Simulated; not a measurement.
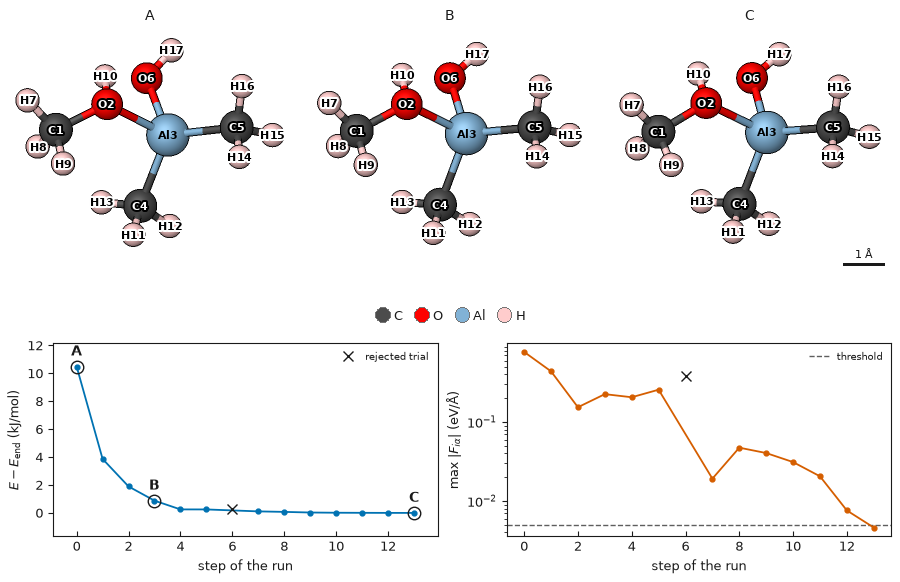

Frames of a relaxation of C$_{3}$H$_{11}$AlO$_{2}$, marked on the history of the run. The picture is a ball-and-stick view, seen at a tilt.

The start comes from PBE-D4/def2-SVP.

Computed with RKS PBE0-D4/def2-TZVP. (force threshold 0.005 eV/Å; at most 150 steps)

Question: Describe the path.

Answer: The energy falls by 10.5 kJ/mol in 12 accepted moves (13 points after the start). Largest force component: 0.77 eV/Å at the start, 0.0046 eV/Å at the end. The line search rejected the trial step at point 6 of the run, counted from 0. The largest move after the best rigid fit is that of H17, 0.26 Å. By element the largest moves are H 0.26 Å, O 0.18 Å, C 0.10 Å, Al 0.09 Å. Near-neighbour distances that change, for instance: Al3–O6 1.803 → 1.753 Å, O2–H10 1.013 → 0.973 Å, O2–Al3 2.027 → 1.995 Å, C1–H7 1.109 → 1.091 Å. Among the angles between lasting bonds that change: Al3–O2–H10 82.9° → 94.0°, O2–Al3–O6 79.2° → 84.5°, C4–Al3–C5 122.5° → 120.0°. Cost: 68 s on 4 threads of Arm Neoverse V2, with other jobs on the host. From step 0 to 3: H17 moves most (0.18 Å), energy −9.61 kJ/mol. From step 3 to 13: H9 moves most (0.14 Å), energy −0.88 kJ/mol.

```csv
step,"E − E(0), kJ/mol","largest force component, eV/Å",note
0,0.00,0.7714,
1,-6.62,0.4382,
2,-8.59,0.1539,
3,-9.61,0.2253,
4,-10.24,0.2058,
5,-10.24,0.2565,
6,-10.22,0.3777,rejected
7,-10.38,0.0192,
8,-10.42,0.0474,
9,-10.46,0.0405,
10,-10.48,0.0311,
11,-10.48,0.0206,
12,-10.49,0.0076,
13,-10.49,0.0046,
```
